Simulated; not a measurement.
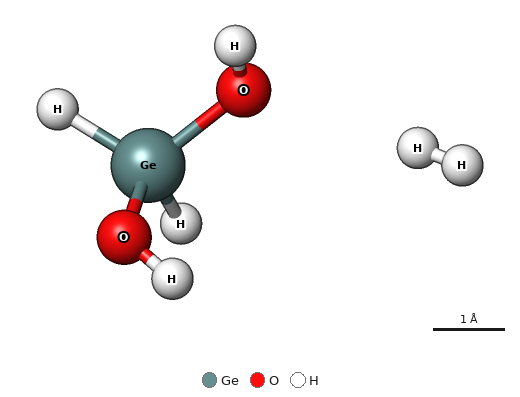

The input geometry (ball-and-stick view, seen at a tilt). Sticks mark near contacts. Bond lengths as drawn: Ge–H 1.52 Å, Ge–O 1.76 Å, H–H 0.75 Å and H–O 0.95 Å.

Nudged elastic band, with input and output: GeH6O2 (part 1 of 2)

GeH6O2, computed with RHF/def2-SVP.

The run did not end well. It belongs to a series of runs on one base structure; here: band between the two ends.

## Input file
```yaml
crystal:
  periodic: [false, false, false]
  atoms:
    - { symbol: Ge, position_ang: [-0.458632, -0.523165, -0.271571] }
    - { symbol: O, position_ang: [-0.337466, 0.180158, 1.339056] }
    - { symbol: H, position_ang: [-0.095408, -0.397493, 2.046984] }
    - { symbol: O, position_ang: [1.117797, -1.122475, -0.766563] }
    - { symbol: H, position_ang: [1.819209, -0.49339, -0.842489] }
    - { symbol: H, position_ang: [-0.927964, 0.620436, -1.16292] }
    - { symbol: H, position_ang: [-1.365218, -1.748592, -0.271457] }
    - { symbol: H, position_ang: [1.901286, 2.660824, 2.239813] }
    - { symbol: H, position_ang: [1.353997, 2.187897, 2.048147] }
basis:
  gaussian: { orbitals: def2-SVP }
hamiltonian:
  xc: hf
neb:
  order_check: false
  images: 7
  f_tol: 0.03
  max_iterations: 60
  final_atoms:
    - { symbol: Ge, position_ang: [-0.42295732, 0.4205894, -0.86475214] }
    - { symbol: O, position_ang: [1.11331136, -0.06704009, 2.38662135] }
    - { symbol: H, position_ang: [0.87428106, -0.72343379, 3.02415286] }
    - { symbol: O, position_ang: [1.09326575, -0.39612013, -0.50966123] }
    - { symbol: H, position_ang: [1.30698855, -0.41072284, 0.41511982] }
    - { symbol: H, position_ang: [-0.59579813, 0.35583079, -2.38326921] }
    - { symbol: H, position_ang: [-1.59625686, -0.28722862, -0.16816525] }
    - { symbol: H, position_ang: [-0.37152542, 1.88468069, -0.39958042] }
    - { symbol: H, position_ang: [1.60629201, 0.58764459, 2.85853422] }
  initial_path:
    images:
      - { positions_ang: [[-0.458632, -0.523165, -0.271571], [-0.337466, 0.180158, 1.339056], [-0.095408, -0.397493, 2.046984], [1.117797, -1.122475, -0.766563], [1.819209, -0.49339, -0.842489], [-0.927964, 0.620436, -1.16292], [-1.365218, -1.748592, -0.271457], [1.901286, 2.660824, 2.239813], [1.353997, 2.187897, 2.048147]] }
      - { positions_ang: [[-0.35199827, -0.39662218, -0.19624341], [-0.22741426, 0.15557916, 1.54007628], [-0.26833274, -0.34031909, 2.17268437], [1.23734541, -0.85971917, -0.74062966], [1.83734439, -0.62827922, -0.82031633], [-0.89015205, 0.77382691, -0.99695752], [-1.22642811, -1.63457374, -0.29828929], [1.67407446, 2.35960186, 1.80001242], [1.22316216, 1.93470547, 1.89866312]] }
      - { positions_ang: [[-0.24536455, -0.27007937, -0.12091582], [-0.11736252, 0.13100032, 1.74109656], [-0.44125748, -0.28314519, 2.29838474], [1.35689382, -0.59696334, -0.71469631], [1.85547978, -0.76316844, -0.79814365], [-0.85234009, 0.92721783, -0.83099503], [-1.08763821, -1.52055547, -0.32512157], [1.44686291, 2.05837972, 1.36021185], [1.09232732, 1.68151393, 1.74917924]] }
      - { positions_ang: [[-0.13873082, -0.14353655, -0.04558822], [-0.00731078, 0.10642148, 1.94211684], [-0.61418221, -0.22597128, 2.42408511], [1.47644224, -0.3342075, -0.68876297], [1.87361517, -0.89805766, -0.77597098], [-0.81452814, 1.08060874, -0.66503255], [-0.94884832, -1.40653721, -0.35195386], [1.21965137, 1.75715757, 0.92041127], [0.96149249, 1.4283224, 1.59969535]] }
      - { positions_ang: [[-0.03209709, -0.01699373, 0.02973937], [0.10274097, 0.08184264, 2.14313712], [-0.78710695, -0.16879737, 2.54978548], [1.59599065, -0.07145167, -0.66282963], [1.89175056, -1.03294688, -0.7537983], [-0.77671619, 1.23399966, -0.49907006], [-0.81005842, -1.29251894, -0.37878615], [0.99243982, 1.45593543, 0.4806107], [0.83065765, 1.17513086, 1.45021147]] }
      - { positions_ang: [[-0.12981215, 0.09240205, -0.19388351], [0.35538356, 0.04462196, 2.20400818], [-0.37175995, -0.30745648, 2.66837732], [1.47030942, -0.15261879, -0.62453753], [1.74556006, -0.87739087, -0.46156877], [-0.73148667, 1.01445744, -0.97011985], [-1.00660803, -1.04119636, -0.32613092], [0.65144851, 1.56312175, 0.26056292], [1.02456624, 1.02825929, 1.80229216]] }
      - { positions_ang: [[-0.22752721, 0.20179783, -0.41750639], [0.60802616, 0.00740127, 2.26487924], [0.04358705, -0.44611558, 2.78696917], [1.3446282, -0.2337859, -0.58624543], [1.59936956, -0.72183486, -0.16933924], [-0.68625716, 0.79491522, -1.44116964], [-1.20315764, -0.78987378, -0.2734757], [0.3104572, 1.67030806, 0.04051514], [1.21847483, 0.88138773, 2.15437285]] }
      - { positions_ang: [[-0.32524226, 0.31119362, -0.64112926], [0.86066876, -0.02981941, 2.32575029], [0.45893406, -0.58477469, 2.90556101], [1.21894697, -0.31495301, -0.54795333], [1.45317905, -0.56627885, 0.12289029], [-0.64102765, 0.57537301, -1.91221942], [-1.39970725, -0.5385512, -0.22082047], [-0.03053411, 1.77749438, -0.17953264], [1.41238342, 0.73451616, 2.50645353]] }
      - { positions_ang: [[-0.42295732, 0.4205894, -0.86475214], [1.11331136, -0.06704009, 2.38662135], [0.87428106, -0.72343379, 3.02415286], [1.09326575, -0.39612013, -0.50966123], [1.30698855, -0.41072284, 0.41511982], [-0.59579813, 0.35583079, -2.38326921], [-1.59625686, -0.28722862, -0.16816525], [-0.37152542, 1.88468069, -0.39958042], [1.60629201, 0.58764459, 2.85853422]] }
```

Machine: 1 thread of Arm Neoverse V2, 24 GiB of memory available, shared host.

Launch command:
```bash
dft run input.yaml --threads 1 --pin off --max-ram 2048MiB --backend cpu --events-out ev --progress --plain --runs-dir out
```

## The program's output
```
Engine: dft, aarch64-unknown-linux-gnu
Functional definition: HF
  exchange = exact_x
  correlation = 0
944 factors; integrals over basis functions are off by at most 3.3e-4 eV
mean field evaluation 1: about -60628.8862 eV, gradient 4.4e1 eV
mean field evaluation 2: about -60628.9247 eV, gradient 4.4e1 eV
mean field evaluation 4: about -60632.6098 eV, gradient 2.4e0 eV
mean field evaluation 8: about -60632.6345 eV, gradient 8.7e-5 eV
mean field -60632.63454808 eV, -2228.2082213661 hartree, gradient 1.2e-5 eV, S^2 0.000000; 0 other end points of the search recorded, 0 dependent functions left out
the calculation of the forces begins
reference -60632.63454808 eV, -2228.2082213661 hartree; 27, 27 occupied and 63, 63 virtual orbitals, 944 factors
940 factors; integrals over basis functions are off by at most 1.0e-3 eV
mean field evaluation 16: about -60632.7497 eV, gradient 9.7e-1 eV
mean field -60632.75151407 eV, -2228.2125197869 hartree, gradient 6.6e-6 eV, S^2 0.000000; 0 other end points of the search recorded, 0 dependent functions left out
[... from here on the field's lines of each further geometry are left out, up to the last ...]
NEB iter   1: max|band force component| = 1.302e2 eV/Å  barrier→ = 19.0436 eV  barrier← = 19.1605 eV  Δτ_max = 0.2000 Å  (280 SCF iters)
NEB iter   2: max|band force component| = 1.976e1 eV/Å  barrier→ = 3.1514 eV  barrier← = 3.2684 eV  Δτ_max = 0.2000 Å  (246 SCF iters)
NEB iter   3: max|band force component| = 1.275e1 eV/Å  barrier→ = 2.0985 eV  barrier← = 2.2155 eV  Δτ_max = 0.1990 Å  (221 SCF iters)
NEB iter   4: max|band force component| = 4.625e0 eV/Å  barrier→ = 2.3889 eV  barrier← = 2.5059 eV  Δτ_max = 0.1983 Å  (214 SCF iters)
NEB iter   5: max|band force component| = 2.007e0 eV/Å  barrier→ = 2.3522 eV  barrier← = 2.4692 eV  Δτ_max = 0.2000 Å  (223 SCF iters)
NEB iter   6: max|band force component| = 1.754e0 eV/Å  barrier→ = 1.9357 eV  barrier← = 2.0526 eV  Δτ_max = 0.2000 Å  (211 SCF iters)
NEB iter   7: max|band force component| = 1.013e1 eV/Å  barrier→ = 2.2196 eV  barrier← = 2.3366 eV  Δτ_max = 0.1009 Å  (212 SCF iters)
NEB iter   8: max|band force component| = 3.565e0 eV/Å  barrier→ = 1.3644 eV  barrier← = 1.4814 eV  Δτ_max = 0.2000 Å  (213 SCF iters)
NEB iter   9: max|band force component| = 2.393e0 eV/Å  barrier→ = 1.6540 eV  barrier← = 1.7709 eV  Δτ_max = 0.1985 Å  (218 SCF iters)
NEB iter  10: max|band force component| = 3.208e0 eV/Å  barrier→ = 1.4844 eV  barrier← = 1.6014 eV  Δτ_max = 0.1020 Å  (219 SCF iters)
NEB iter  11: max|band force component| = 6.280e-1 eV/Å  barrier→ = 1.3735 eV  barrier← = 1.4905 eV  Δτ_max = 0.1819 Å  (217 SCF iters)
NEB iter  12: max|band force component| = 2.133e0 eV/Å  barrier→ = 1.3461 eV  barrier← = 1.4631 eV  Δτ_max = 0.1009 Å  (213 SCF iters)
NEB iter  13: max|band force component| = 1.039e0 eV/Å  barrier→ = 1.3231 eV  barrier← = 1.4401 eV  Δτ_max = 0.1874 Å  (209 SCF iters)
NEB iter  14: max|band force component| = 1.363e0 eV/Å  barrier→ = 1.3068 eV  barrier← = 1.4238 eV  Δτ_max = 0.1030 Å  (217 SCF iters)
NEB iter  15: max|band force component| = 7.288e-1 eV/Å  barrier→ = 1.4895 eV  barrier← = 1.6064 eV  Δτ_max = 0.1011 Å  (218 SCF iters)
NEB iter  16: max|band force component| = 1.248e0 eV/Å  barrier→ = 1.3450 eV  barrier← = 1.4619 eV  Δτ_max = 0.0498 Å  (216 SCF iters)
NEB iter  17: max|band force component| = 1.640e0 eV/Å  barrier→ = 1.3899 eV  barrier← = 1.5069 eV  CI = image 5  Δτ_max = 0.0994 Å  (220 SCF iters)
NEB iter  18: max|band force component| = 2.081e0 eV/Å  barrier→ = 1.7025 eV  barrier← = 1.8195 eV  CI = image 5  Δτ_max = 0.1971 Å  (220 SCF iters)
NEB iter  19: max|band force component| = 2.991e0 eV/Å  barrier→ = 1.8394 eV  barrier← = 1.9564 eV  CI = image 5  Δτ_max = 0.1019 Å  (215 SCF iters)
NEB iter  20: max|band force component| = 2.946e0 eV/Å  barrier→ = 2.1648 eV  barrier← = 2.2818 eV  CI = image 5  Δτ_max = 0.2000 Å  (218 SCF iters)
NEB iter  21: max|band force component| = 1.993e0 eV/Å  barrier→ = 2.6328 eV  barrier← = 2.7498 eV  CI = image 5  Δτ_max = 0.1972 Å  (215 SCF iters)
NEB iter  22: max|band force component| = 1.253e0 eV/Å  barrier→ = 2.6999 eV  barrier← = 2.8169 eV  CI = image 5  Δτ_max = 0.1756 Å  (215 SCF iters)
NEB iter  23: max|band force component| = 1.188e0 eV/Å  barrier→ = 2.8675 eV  barrier← = 2.9845 eV  CI = image 5  Δτ_max = 0.1848 Å  (217 SCF iters)
NEB iter  24: max|band force component| = 1.468e0 eV/Å  barrier→ = 2.8047 eV  barrier← = 2.9217 eV  CI = image 5  Δτ_max = 0.0981 Å  (217 SCF iters)
NEB iter  25: max|band force component| = 3.797e-1 eV/Å  barrier→ = 2.7875 eV  barrier← = 2.9044 eV  CI = image 5  Δτ_max = 0.1016 Å  (222 SCF iters)
NEB iter  26: max|band force component| = 2.005e-1 eV/Å  barrier→ = 2.7742 eV  barrier← = 2.8912 eV  CI = image 5  Δτ_max = 0.0408 Å  (215 SCF iters)
NEB iter  27: max|band force component| = 1.222e-1 eV/Å  barrier→ = 2.7685 eV  barrier← = 2.8855 eV  CI = image 5  Δτ_max = 0.1331 Å  (223 SCF iters)
NEB iter  28: max|band force component| = 1.096e-1 eV/Å  barrier→ = 2.7629 eV  barrier← = 2.8799 eV  CI = image 5  Δτ_max = 0.0860 Å  (222 SCF iters)
NEB iter  29: max|band force component| = 1.056e-1 eV/Å  barrier→ = 2.7570 eV  barrier← = 2.8740 eV  CI = image 5  Δτ_max = 0.0746 Å  (222 SCF iters)
NEB iter  30: max|band force component| = 1.523e-1 eV/Å  barrier→ = 2.7506 eV  barrier← = 2.8676 eV  CI = image 5  Δτ_max = 0.0375 Å  (222 SCF iters)
NEB iter  31: max|band force component| = 1.711e-1 eV/Å  barrier→ = 2.7465 eV  barrier← = 2.8634 eV  CI = image 5  Δτ_max = 0.0188 Å  (224 SCF iters)
NEB iter  32: max|band force component| = 1.645e-1 eV/Å  barrier→ = 2.7442 eV  barrier← = 2.8611 eV  CI = image 5  Δτ_max = 0.0188 Å  (224 SCF iters)
NEB iter  33: max|band force component| = 1.417e-1 eV/Å  barrier→ = 2.7417 eV  barrier← = 2.8587 eV  CI = image 5  Δτ_max = 0.0188 Å  (226 SCF iters)
NEB iter  34: max|band force component| = 1.020e-1 eV/Å  barrier→ = 2.7392 eV  barrier← = 2.8562 eV  CI = image 5  Δτ_max = 0.0376 Å  (227 SCF iters)
NEB iter  35: max|band force component| = 1.140e-1 eV/Å  barrier→ = 2.7341 eV  barrier← = 2.8511 eV  CI = image 5  Δτ_max = 0.0375 Å  (224 SCF iters)
NEB iter  36: max|band force component| = 1.420e-1 eV/Å  barrier→ = 2.7286 eV  barrier← = 2.8456 eV  CI = image 5  Δτ_max = 0.0375 Å  (222 SCF iters)
NEB iter  37: max|band force component| = 1.572e-1 eV/Å  barrier→ = 2.7227 eV  barrier← = 2.8397 eV  CI = image 5  Δτ_max = 0.0375 Å  (222 SCF iters)
NEB iter  38: max|band force component| = 1.722e-1 eV/Å  barrier→ = 2.7166 eV  barrier← = 2.8336 eV  CI = image 5  Δτ_max = 0.0750 Å  (225 SCF iters)
NEB iter  39: max|band force component| = 1.894e-1 eV/Å  barrier→ = 2.7033 eV  barrier← = 2.8203 eV  CI = image 5  Δτ_max = 0.0750 Å  (216 SCF iters)
NEB iter  40: max|band force component| = 2.040e-1 eV/Å  barrier→ = 2.6905 eV  barrier← = 2.8075 eV  CI = image 5  Δτ_max = 0.0761 Å  (216 SCF iters)
NEB iter  41: max|band force component| = 1.985e-1 eV/Å  barrier→ = 2.6779 eV  barrier← = 2.7949 eV  CI = image 5  Δτ_max = 0.0750 Å  (216 SCF iters)
NEB iter  42: max|band force component| = 2.204e-1 eV/Å  barrier→ = 2.6711 eV  barrier← = 2.7880 eV  CI = image 5  Δτ_max = 0.0756 Å  (219 SCF iters)
NEB iter  43: max|band force component| = 1.790e-1 eV/Å  barrier→ = 2.6597 eV  barrier← = 2.7766 eV  CI = image 5  Δτ_max = 0.0749 Å  (217 SCF iters)
NEB iter  44: max|band force component| = 1.460e-1 eV/Å  barrier→ = 2.6514 eV  barrier← = 2.7684 eV  CI = image 5  Δτ_max = 0.0671 Å  (221 SCF iters)
NEB iter  45: max|band force component| = 9.869e-2 eV/Å  barrier→ = 2.6459 eV  barrier← = 2.7629 eV  CI = image 5  Δτ_max = 0.0793 Å  (219 SCF iters)
NEB iter  46: max|band force component| = 9.589e-2 eV/Å  barrier→ = 2.6395 eV  barrier← = 2.7564 eV  CI = image 5  Δτ_max = 0.1102 Å  (219 SCF iters)
NEB iter  47: max|band force component| = 1.250e-1 eV/Å  barrier→ = 2.6299 eV  barrier← = 2.7468 eV  CI = image 5  Δτ_max = 0.0555 Å  (220 SCF iters)
NEB iter  48: max|band force component| = 1.091e-1 eV/Å  barrier→ = 2.6247 eV  barrier← = 2.7417 eV  CI = image 5  Δτ_max = 0.0553 Å  (219 SCF iters)
NEB iter  49: max|band force component| = 1.088e-1 eV/Å  barrier→ = 2.6212 eV  barrier← = 2.7381 eV  CI = image 5  Δτ_max = 0.0278 Å  (219 SCF iters)
NEB iter  50: max|band force component| = 7.981e-2 eV/Å  barrier→ = 2.6173 eV  barrier← = 2.7343 eV  CI = image 5  Δτ_max = 0.0555 Å  (212 SCF iters)
NEB iter  51: max|band force component| = 6.767e-2 eV/Å  barrier→ = 2.6131 eV  barrier← = 2.7300 eV  CI = image 5  Δτ_max = 0.0278 Å  (212 SCF iters)
NEB iter  52: max|band force component| = 8.457e-2 eV/Å  barrier→ = 2.6112 eV  barrier← = 2.7281 eV  CI = image 5  Δτ_max = 0.0278 Å  (211 SCF iters)
NEB iter  53: max|band force component| = 1.050e-1 eV/Å  barrier→ = 2.6092 eV  barrier← = 2.7262 eV  CI = image 5  Δτ_max = 0.0278 Å  (209 SCF iters)
NEB iter  54: max|band force component| = 1.253e-1 eV/Å  barrier→ = 2.6073 eV  barrier← = 2.7243 eV  CI = image 5  Δτ_max = 0.0280 Å  (210 SCF iters)
NEB iter  55: max|band force component| = 1.383e-1 eV/Å  barrier→ = 2.6054 eV  barrier← = 2.7224 eV  CI = image 5  Δτ_max = 0.0278 Å  (220 SCF iters)
NEB iter  56: max|band force component| = 1.446e-1 eV/Å  barrier→ = 2.6035 eV  barrier← = 2.7205 eV  CI = image 5  Δτ_max = 0.0565 Å  (220 SCF iters)
NEB iter  57: max|band force component| = 1.867e-1 eV/Å  barrier→ = 2.6010 eV  barrier← = 2.7179 eV  CI = image 5  Δτ_max = 0.1140 Å  (218 SCF iters)
NEB iter  58: max|band force component| = 2.878e-1 eV/Å  barrier→ = 2.6120 eV  barrier← = 2.7289 eV  CI = image 5  Δτ_max = 0.0563 Å  (218 SCF iters)
NEB iter  59: max|band force component| = 1.835e-1 eV/Å  barrier→ = 2.5962 eV  barrier← = 2.7132 eV  CI = image 5  Δτ_max = 0.0563 Å  (221 SCF iters)
the calculation of the forces begins
reference -60632.38426935 eV, -2228.1990237923 hartree; 27, 27 occupied and 63, 63 virtual orbitals, 942 factors
these checks for a lower state are left out or cut short: starts, cluster_reference, orbital_swaps, neighbouring_geometries, increment
942 factors; integrals over basis functions are off by at most 1.2e-3 eV
mean field -60632.68253133 eV, -2228.2099847180 hartree, gradient 6.1e-5 eV, S^2 0.000000; 0 other end points of the search recorded, 0 dependent functions left out
the calculation of the forces begins
reference -60632.68253133 eV, -2228.2099847180 hartree; 27, 27 occupied and 63, 63 virtual orbitals, 942 factors
NEB iter  60: max|band force component| = 1.497e-1 eV/Å  barrier→ = 2.5938 eV  barrier← = 2.7107 eV  CI = image 5  Δτ_max = 0.0561 Å  (212 SCF iters)
```
